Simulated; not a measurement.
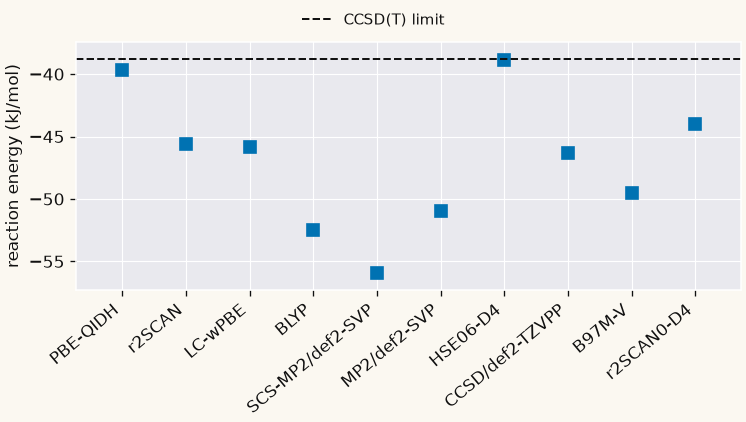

Electronic reaction energy of CH₅BClN (CNBCl) + HF (F) → CH₅BFN (CNBF) + HCl (Cl) (SMILES in brackets) at several levels (functionals in def2-TZVPP unless a basis is named), isolated molecules at PBE0-D4 triple-zeta geometries, minima by their frequencies, no zero-point or thermal terms. The line is frozen-core CCSD(T) at the basis limit (MP2 extrapolated from triple and quadruple zeta, plus CCSD(T) less MP2 in a smaller set). PBE-QIDH holds a correlation term that converges slowly with the basis, so part of the distance to the limit is basis error. No dispersion term is added to PBE-QIDH, r2SCAN, LC-wPBE and BLYP. The distance of SCS-MP2/def2-SVP, MP2/def2-SVP and CCSD/def2-TZVPP to the limit includes basis error. The limit lies 4.4 kJ/mol from CCSD(T)/def2-TZVPP, so the line itself is uncertain by a part of that.

Q: What do zero-point energy and temperature add?

A: Zero-point change −3.4 kJ/mol; at 298.15 K and 1 bar the CCSD(T) limit plus thermal terms gives an enthalpy of reaction of −42.8 and a free energy of −43.3 kJ/mol (harmonic PBE0-D4 modes, ideal gas).

Q: Give the values.

A:
| level | kJ/mol | less CCSD(T) limit |
| --- | --- | --- |
| PBE-QIDH | −39.7 | −0.9 |
| r2SCAN | −45.6 | −6.9 |
| LC-wPBE | −45.9 | −7.1 |
| BLYP | −52.5 | −13.7 |
| SCS-MP2/def2-SVP | −55.9 | −17.2 |
| MP2/def2-SVP | −51.0 | −12.2 |
| HSE06-D4 | −38.9 | −0.1 |
| CCSD/def2-TZVPP | −46.3 | −7.6 |
| B97M-V | −49.5 | −10.7 |
| r2SCAN0-D4 | −44.0 | −5.2 |
| CCSD(T) limit | −38.8 | 0.0 |

Caveats: one conformer of each flexible molecule.
